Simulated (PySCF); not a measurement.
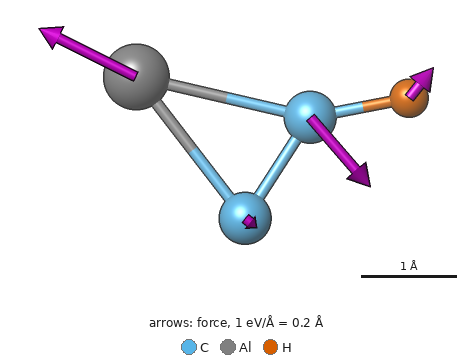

Starting geometry of C2HAl with the computed forces as purple arrows. Style: ball-and-stick. Shown face on.

All numbers below come from PySCF 2.14.0, RKS PBE-D4/def2-SVP, density fitting. 

Q: What follows when this structure is relaxed?

A: It isn't relaxed: the largest force vector, on the Al atom, is 5.80 eV/Å. The final displacements follow the starting forces only in part (cosine between the two patterns 0.40). Over 21 geometry steps the energy falls by 1.936 eV. The Al atom moves most after the best rigid fit: 1.02 Å. By element the largest moves are Al 1.02 Å, C 0.95 Å, H 0.63 Å. Among the contacts that change: Al–C 1.878 → 3.223 Å, Al–C 1.878 → 1.984 Å, C–C 1.267 → 1.239 Å, C–H 1.060 → 1.084 Å. Bonds break, among them: Al–C (1.88 → 3.22 Å). Among the angles between lasting bonds that change: C–C–Al 70.3° → 178.5°, C–C–H 133.6° → 179.9°. Cost: 45 s on 2 threads of Arm Neoverse V1, on a shared host.
